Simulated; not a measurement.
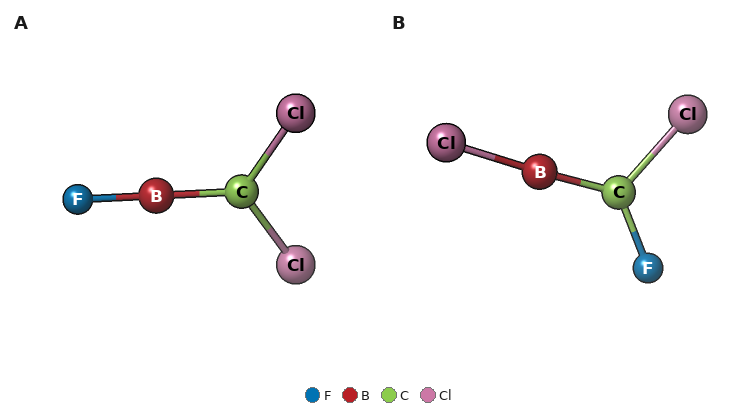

2 stationary structures of one formula. Geometries: PBE0-D4/def2-TZVP. Electronic energies: RHF-CCSD(T) (frozen core)/def2-TZVPP, without zero-point energy. No frequency run is at hand to confirm each as a minimum.

Which is lowest in energy, and by how much?

A is lowest (C2v); B lies 0.630 eV above it (Cs).

Give E(B) − E(A) in eV at these levels too: RHF-CCSD(T) (frozen core)/def2-TZVPP; ωB97M-V/def2-TZVPP; B3LYP-D4/def2-TZVPP; PBE-D4/def2-TZVPP; r2SCAN-D4/def2-TZVPP; PBE0-D4/def2-TZVP; PBE0-D4/def2-TZVPP.

```json
{"level": "RHF-CCSD(T) (frozen core)/def2-TZVPP", "E(B) − E(A) (eV)": "+0.630"}
{"level": "ωB97M-V/def2-TZVPP", "E(B) − E(A) (eV)": "+0.648"}
{"level": "B3LYP-D4/def2-TZVPP", "E(B) − E(A) (eV)": "+0.627"}
{"level": "PBE-D4/def2-TZVPP", "E(B) − E(A) (eV)": "+0.555"}
{"level": "r2SCAN-D4/def2-TZVPP", "E(B) − E(A) (eV)": "+0.567"}
{"level": "PBE0-D4/def2-TZVP", "E(B) − E(A) (eV)": "+0.601"}
{"level": "PBE0-D4/def2-TZVPP", "E(B) − E(A) (eV)": "+0.602"}
```

Time and hardware: 14 timed runs behind this (inputs of 5 atoms) took 0.95 to 18 s of wall time each (median 2.1 s), on 2 threads of Intel Xeon 6975P-C. For example: PBE-D4/def2-TZVPP (2 runs), 0.95 to 1.1 s each; PBE0-D4/def2-TZVP, 18 s. This isn't a like-for-like benchmark. The hosts were shared with other jobs. The program was a development build.
